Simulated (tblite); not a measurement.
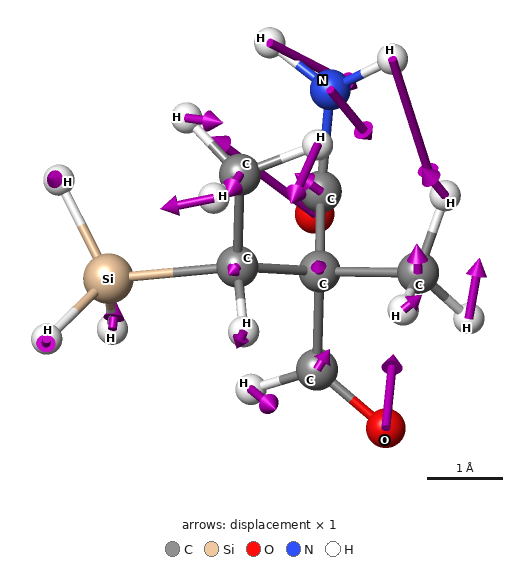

A relaxation of C6H13NO2Si. The starting structure is drawn; purple arrows show the displacements, at their true length. The two geometries are superimposed by the best rigid fit.

A ball-and-stick model, seen at a tilt.

Level of theory: GFN2-xTB geometry optimisation, gas phase in tblite 0.8.0. 

Question: Describe the change and its energy.

Answer: Over 208 geometry steps the energy falls by 45.2 kcal/mol. The largest move after the best rigid fit is that of an H atom, 2.27 Å. By element the largest moves are H 2.27 Å, O 2.21 Å, N 1.23 Å, C 0.51 Å, Si 0.14 Å. Near-neighbour distances that change, for instance: O–Si 3.779 → 2.502 Å, C–C 1.458 → 1.532 Å, C–N 1.414 → 1.341 Å, H–N 1.059 → 1.008 Å. Among the angles between lasting bonds that change: C–C–N 122.9° → 115.7°, C–C–C 115.5° → 109.0°, C–C–H 105.6° → 111.0°. Among other motions, groups turn about C–C by about 105°, C–N by about 60°, C–C by about 55°. Cost: 3.6 s on 1 thread of Arm Neoverse N1, with other jobs on the host.
